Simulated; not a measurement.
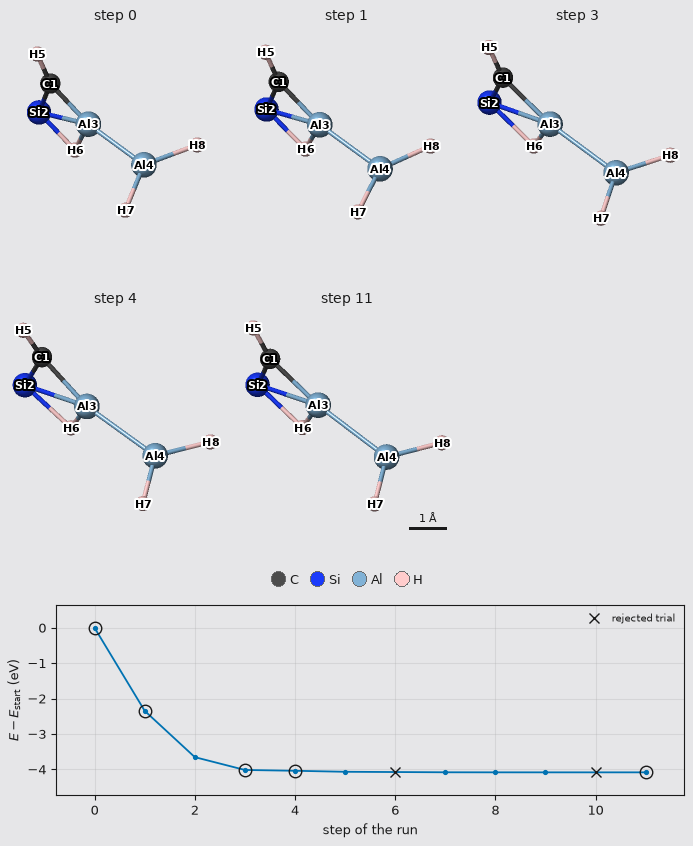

Frames of a relaxation of CH4Al2Si, marked on the history of the run. Style: ball-and-stick. Shown from a free direction.



Computed with RKS PBE-D4/def2-SVP. Set-up: force threshold 0.03 eV/Å; at most 250 steps.

> What happens along the run?

The largest moves after the best rigid fit, 0.60 Å, are those of H7 and H8. Largest moves by element: H 0.60 Å, Si 0.47 Å, Al 0.44 Å, C 0.42 Å. Among the contacts that change: Al3–Al4 2.072 → 2.550 Å, Si2–Al3 2.217 → 2.578 Å, C1–Al3 1.542 → 1.866 Å, Si2–H6 1.440 → 1.733 Å. Among the angles between lasting bonds that change: H7–Al4–H8 132.7° → 119.7°, C1–Al3–Si2 56.5° → 44.1°, Al3–Si2–H6 55.5° → 43.6°. Over 9 accepted moves (11 points after the start) the energy falls by 4.081 eV. The largest force component goes from 11 to 0.01 eV/Å. The line search rejected the trial steps at points 6, 10 of the run, counted from 0. The forces were under the threshold at step 8 (counted from 0), but the run went on from there. The run took 15 s on 2 threads of AMD EPYC 7R13 (shared host). From step 0 to 1: Al4 moves most (0.19 Å), energy −2.344 eV. From step 1 to 3: H atoms move most (0.39 Å), energy −1.670 eV. From step 3 to 4: H atoms move most (0.13 Å), energy −0.023 eV. From step 4 to 11: C1 moves most (0.10 Å), energy −0.045 eV.

| step | E − E(0), eV | largest force component, eV/Å | note |
| --- | --- | --- | --- |
| 0 | 0.0000 | 11.2174 |  |
| 1 | -2.3443 | 5.6614 |  |
| 2 | -3.6518 | 1.7912 |  |
| 3 | -4.0138 | 0.3364 |  |
| 4 | -4.0369 | 0.3584 |  |
| 5 | -4.0655 | 0.3902 |  |
| 6 | -4.0586 | 0.2257 | rejected |
| 7 | -4.0795 | 0.0466 |  |
| 8 | -4.0810 | 0.0248 |  |
| 9 | -4.0813 | 0.0417 |  |
| 10 | -4.0810 | 0.0465 | rejected |
| 11 | -4.0815 | 0.0101 |  |
